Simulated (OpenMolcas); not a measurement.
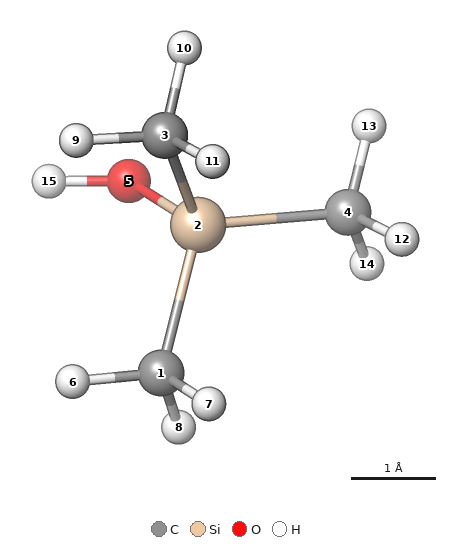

Figure 1. The input geometry (ball-and-stick view, seen at a tilt; atoms are numbered from 1 in the order of the input). Bond lengths as drawn: C–H 1.09 Å, C–Si 1.86 to 1.87 Å, H–O 0.96 Å and O–Si 1.66 Å.

Single-point calculation, with input and output: C₃H₁₀OSi (charge +1) (part 1 of 2)

- system: C₃H₁₀OSi, charge +1, multiplicity 2
- method: HF/3-21G, UHF (OpenMolcas 26.06)

The geometry is that of the parent species in another charge or spin state. The geometry comes from this level: PBE0-D4/def2-TZVP.

**What the program printed**
```
--- Start Module: gateway ---

                                              &GATEWAY

                       available to each process: 1.9 GB of memory, 1 thread

 Basis Set     1 Label: C.3-21G
 Basis set is read from library:.
 basistype.tbl is not found

 Basis Set     2 Label: SI.3-21G
 Basis set is read from library:.
 basistype.tbl is not found

 Basis Set     3 Label: C.3-21G
 Basis set is read from library:.
 basistype.tbl is not found

 Basis Set     4 Label: O.3-21G
 Basis set is read from library:.
 basistype.tbl is not found

 Basis Set     5 Label: H.3-21G
 Basis set is read from library:.
 basistype.tbl is not found

++    Symmetry information:
      ---------------------

                    Character Table for C1

                             E
                    a        1  x, y, xy, Rz, z, xz, Ry, yz, Rx, I
--

++    Basis set information:
      ----------------------

      Basis set label: C.3-21G.........

      Electronic valence basis set:
      ------------------
      Associated Effective Charge   6.000000 au
      Associated Actual Charge      6.000000 au
      Nuclear Model: Point charge

      Shell  nPrim  nBasis  Cartesian Spherical Contaminant
         s       6       3        X
         p       3       2        X

      Basis set label: SI.3-21G.........

      Electronic valence basis set:
      ------------------
      Associated Effective Charge  14.000000 au
      Associated Actual Charge     14.000000 au
      Nuclear Model: Point charge

      Shell  nPrim  nBasis  Cartesian Spherical Contaminant
         s       9       4        X
         p       6       3        X

      Basis set label: C.3-21G.........

      Electronic valence basis set:
      ------------------
      Associated Effective Charge   6.000000 au
      Associated Actual Charge      6.000000 au
      Nuclear Model: Point charge

      Shell  nPrim  nBasis  Cartesian Spherical Contaminant
         s       6       3        X
         p       3       2        X

      Basis set label: O.3-21G.........

      Electronic valence basis set:
      ------------------
      Associated Effective Charge   8.000000 au
      Associated Actual Charge      8.000000 au
      Nuclear Model: Point charge

      Shell  nPrim  nBasis  Cartesian Spherical Contaminant
         s       6       3        X
         p       3       2        X

      Basis set label: H.3-21G.........

      Electronic valence basis set:
      ------------------
      Associated Effective Charge   1.000000 au
      Associated Actual Charge      1.000000 au
      Nuclear Model: Point charge

      Shell  nPrim  nBasis  Cartesian Spherical Contaminant
         s       3       2        X
--

++    Molecular structure info:
      -------------------------

                    ************************************************
                    **** Cartesian Coordinates / bohr, angstrom ****
                    ************************************************

     Center  Label                x              y              z                     x              y              z
        1      C1              -3.325691       0.361221       0.135191             -1.759880       0.191150       0.071540
        2      SI2              0.169943       0.379797      -0.386827              0.089930       0.200980      -0.204700
        3      C3               1.813967       0.699766       2.725590              0.959910       0.370300       1.442320
        4      C4               1.208102      -2.531269      -2.065886              0.639300      -1.339490      -1.093220
        5      O5               0.975477       2.736494      -2.293069              0.516200       1.448090      -1.213440
        6      H6              -3.960809       2.090132       1.073875             -2.095970       1.106050       0.568270
        7      H7              -3.888055      -1.231572       1.326626             -2.057470      -0.651720       0.702020
        8      H8              -4.340191       0.203694      -1.657063             -2.296730       0.107790      -0.876880
        9      H9               1.255912       2.434100       3.702465              0.664600       1.288070       1.959260
       10      H10              3.864074       0.743380       2.477979              2.044780       0.393380       1.311290
       11      H11              1.357201      -0.885620       3.970844              0.718200      -0.468650       2.101280
       12      H12              0.765547      -4.222404      -0.964875              0.405110      -2.234400      -0.510590
       13      H13              3.245964      -2.499522      -2.397817              1.717690      -1.322690      -1.268870
       14      H14              0.268681      -2.696620      -3.897333              0.142180      -1.426990      -2.062380
       15      H15              0.589859       4.418425      -1.749716              0.312140       2.338130      -0.925910

                    ***************************************
                    *    InterNuclear Distances / bohr    *
                    ***************************************

               1 C1            2 SI2           3 C3            4 C4            5 O5            6 H6
    1 C1       0.000000
    2 SI2      3.534446        0.000000
    3 C3       5.765489        3.534449        0.000000
    4 C4       5.810897        3.517289        5.810757        0.000000
    5 O5       5.480731        3.136345        5.480718        5.277788        0.000000
    6 H6       2.067277        4.703404        6.165170        7.611379        6.010076        0.000000
    7 H7       2.067066        4.690392        6.180633        6.258527        7.245804        3.332100
    8 H8       2.065478        4.688904        7.571485        6.199251        5.922491        3.340748
    9 H9       6.165497        4.703381        2.067275        7.611245        6.009702        5.851665
   10 H10      7.571488        4.688914        2.065467        6.198728        5.922786        8.063129
   11 H11      6.180318        4.690432        2.067061        6.258794        7.245828        6.747501
   12 H12      6.241634        4.676445        6.240711        2.065918        7.087625        8.145124
   13 H13      7.601752        4.668668        6.207685        2.064962        5.708059        9.222534
   14 H14      6.207347        4.668806        7.601740        2.064958        5.708936        8.094102
   15 H15      5.945193        4.283026        5.946027        6.984300        1.809096        5.839709

               7 H7            8 H8            9 H9           10 H10          11 H11          12 H12
    7 H7       0.000000
    8 H8       3.341678        0.000000
    9 H9       6.748493        8.063226        0.000000
   10 H10      8.082175        9.203249        3.340719        0.000000
   11 H11      5.884240        8.082092        3.332090        3.341661        0.000000
   12 H12      5.987659        6.792497        8.144542        6.790665        5.987111        0.000000
   13 H13      8.146986        8.087387        8.094094        5.888282        6.836076        3.342770
   14 H14      6.834806        5.888322        9.222572        8.087340        8.146951        3.342784
   15 H15      7.838244        6.486751        5.840159        6.488439        7.838783        8.678178

              13 H13          14 H14          15 H15
   13 H13      0.000000
   14 H14      3.339402        0.000000
   15 H15      7.438610        7.439038        0.000000

                    *******************************************
                    *    InterNuclear Distances / angstrom    *
                    *******************************************

               1 C1            2 SI2           3 C3            4 C4            5 O5            6 H6
    1 C1       0.000000
    2 SI2      1.870348        0.000000
    3 C3       3.050965        1.870350        0.000000
    4 C4       3.074994        1.861269        3.074920        0.000000
    5 O5       2.900278        1.659682        2.900271        2.792885        0.000000
    6 H6       1.093956        2.488934        3.262467        4.027768        3.180395        0.000000
    7 H7       1.093844        2.482049        3.270650        3.311870        3.834314        1.763272
    8 H8       1.093004        2.481261        4.006657        3.280502        3.134047        1.767848
    9 H9       3.262641        2.488922        1.093955        4.027697        3.180197        3.096568
   10 H10      4.006659        2.481266        1.092998        3.280226        3.134203        4.266824
   11 H11      3.270483        2.482070        1.093841        3.312011        3.834327        3.570624
   12 H12      3.302930        2.474668        3.302442        1.093237        3.750610        4.310214
   13 H13      4.022674        2.470553        3.284965        1.092731        3.020575        4.880355
   14 H14      3.284787        2.470626        4.022668        1.092729        3.021039        4.283215
   15 H15      3.146060        2.266480        3.146502        3.695932        0.957332        3.090241

               7 H7            8 H8            9 H9           10 H10          11 H11          12 H12
    7 H7       0.000000
    8 H8       1.768340        0.000000
    9 H9       3.571149        4.266875        0.000000
   10 H10      4.276903        4.870150        1.767833        0.000000
   11 H11      3.113806        4.276859        1.763266        1.768331        0.000000
   12 H12      3.168533        3.594435        4.309906        3.593465        3.168243        0.000000
   13 H13      4.311200        4.279661        4.283210        3.115944        3.617496        1.768918
   14 H14      3.616823        3.115966        4.880375        4.279636        4.311181        1.768925
   15 H15      4.147820        3.432641        3.090479        3.433534        4.148105        4.592294

              13 H13          14 H14          15 H15
   13 H13      0.000000
   14 H14      1.767136        0.000000
   15 H15      3.936343        3.936569        0.000000

                    **************************************
                    *    Valence Bond Angles / degree    *
                    **************************************
                          Atom centers                 Phi
                      6 H6       1 C1       7 H7       107.41
                      6 H6       1 C1       8 H8       107.87
                      7 H7       1 C1       8 H8       107.92
                      9 H9       3 C3      10 H10      107.87
                      9 H9       3 C3      11 H11      107.41
                     10 H10      3 C3      11 H11      107.92
                     12 H12      4 C4      13 H13      108.04
                     12 H12      4 C4      14 H14      108.04
                     13 H13      4 C4      14 H14      107.92
--

            Nuclear Potential Energy            251.48905550 au

--- Stop Module: gateway /rc=_RC_ALL_IS_WELL_ ---

--- Start Module: seward ---

                                              &SEWARD

                       available to each process: 1.9 GB of memory, 1 thread

               SEWARD will generate:
                  Multipole Moment integrals up to order  2
                  Kinetic Energy integrals
                  Nuclear Attraction integrals (point charge)
                  One-Electron Hamiltonian integrals
                  Velocity integrals
                  Orbital angular momentum around (  0.1762   0.3897  -0.4005 )
                  Velocity quadrupole around (  0.1762   0.3897  -0.4005 )
                  Two-Electron Repulsion integrals

                   Integrals are discarded if absolute value <: 1.00E-14
                   Integral cutoff threshold is set to       <: 1.00E-16

            Nuclear Potential Energy            251.48905550 au

      Basis set specifications :
      Symmetry species         a
      Basis functions           69

--- Stop Module: seward /rc=_RC_ALL_IS_WELL_ ---
--- Module seward spent 1 second ---

--- Start Module: scf ---

                                                &SCF

                       available to each process: 1.9 GB of memory, 1 thread

++    Input section:
      --------------

      Header of the integral files:

      Cartesian coordinates in angstrom:
      -----------------------------------------------------
      No.  Label        X            Y            Z
      -----------------------------------------------------
       1   C1        -1.75988000   0.19115000   0.07154000
       2   SI2        0.08993000   0.20098000  -0.20470000
       3   C3         0.95991000   0.37030000   1.44232000
       4   C4         0.63930000  -1.33949000  -1.09322000
       5   O5         0.51620000   1.44809000  -1.21344000
       6   H6        -2.09597000   1.10605000   0.56827000
       7   H7        -2.05747000  -0.65172000   0.70202000
       8   H8        -2.29673000   0.10779000  -0.87688000
       9   H9         0.66460000   1.28807000   1.95926000
      10   H10        2.04478000   0.39338000   1.31129000
      11   H11        0.71820000  -0.46865000   2.10128000
      12   H12        0.40511000  -2.23440000  -0.51059000
      13   H13        1.71769000  -1.32269000  -1.26887000
      14   H14        0.14218000  -1.42699000  -2.06238000
      15   H15        0.31214000   2.33813000  -0.92591000
      -----------------------------------------------------
      Nuclear repulsion energy =  251.48905550
--

++    Orbital specifications:
      -----------------------

      Symmetry species               1
                                     a
      Frozen orbitals                0
      Start temperature = 0.500
      End temperature   = 0.010
      Temperature Factor= 0.460
      Deleted orbitals               0
      Total number of orbitals      69
      Number of basis functions     69
--

      Molecular charge                           1.000

++    Optimization specifications:
      ----------------------------

      SCF Algorithm: Conventional USCF
      D(i)-D(i-1) density differences are used
      Number of density matrices in core                 5
      Maximum number of NDDO SCF iterations            400
      Maximum number of HF SCF iterations              400
      Threshold for SCF energy change             1.00E-10
      Threshold for density matrix                1.00E-07
      Threshold for Fock matrix                   1.00E-07
      Threshold for linear dependence             1.00E-09
      Threshold at which DIIS is turned on        1.50E-01
      Maximum depth in the DIIS procedure                5
      Maximum depth in the BFGS Hessian update          30
      Threshold at which QNR/C2DIIS is turned on  7.50E-02
      Threshold for Norm(delta) (QNR/C2DIIS)      1.00E-05
      All orbitals punched on: UHFORB
--

      Input vectors read from INPORB
      Orbital file label: *Guess orbitals

++ Convergence information
                               UHF SCF        iterations: Energy and convergence statistics

Iter     Tot. SCF        One-elec.       Two-elec.     Energy      Max Dij or  Max Fij      DNorm      TNorm      AccCon     Time
         Energy          Energy          Energy        Change      Delta Norm                                                in Sec.
   1  -469.694325496 -1135.736944881   414.553563883   0.00E+00    1.69E-01*   4.41E-01*    1.04E+01   1.48E+02   None         0.
   2  -474.591446719 -1148.579407934   422.498905714  -4.90E+00*   4.94E-01*   4.44E-01*    7.39E+00   1.49E+02   EDIIS        0.
   3  -471.918582184 -1133.386079622   409.978441936   2.67E+00*   9.13E-02*   3.41E-01*    7.33E+00   1.47E+02   EDIIS        0.
   4  -480.002747838 -1153.185354061   421.693550722  -8.08E+00*   3.09E-01*   1.68E-01*    8.23E+00   1.49E+02   EDIIS        0.
   5  -479.986705942 -1147.192198678   415.716437236   1.60E-02*   1.46E-01*   1.46E-01*    2.01E+00   1.49E+02   EDIIS        0.
   6  -480.308062105 -1149.538344391   417.741226785  -3.21E-01*   1.40E-01*   5.11E-02*    8.76E-01   1.49E+02   EDIIS        0.
   7  -480.339716519 -1149.780988905   417.952216885  -3.17E-02*   8.51E-02*   5.95E-02*    4.20E-01   1.49E+02   EDIIS        0.
   8  -480.343142856 -1149.900106886   418.067908528  -3.43E-03*   9.70E-02*   3.31E-02*    3.03E-01   1.49E+02   EDIIS        0.

       Fermi aufbau procedure completed!
      nOcc(alpha)=   25
      nOcc(beta) =   24
```

The OpenMolcas run behind this (15 atoms in its input) took 6.9 s of wall time on one thread of Arm Neoverse V1. Launch command: `pymolcas job.inp > job.log`. The host was shared with other jobs.
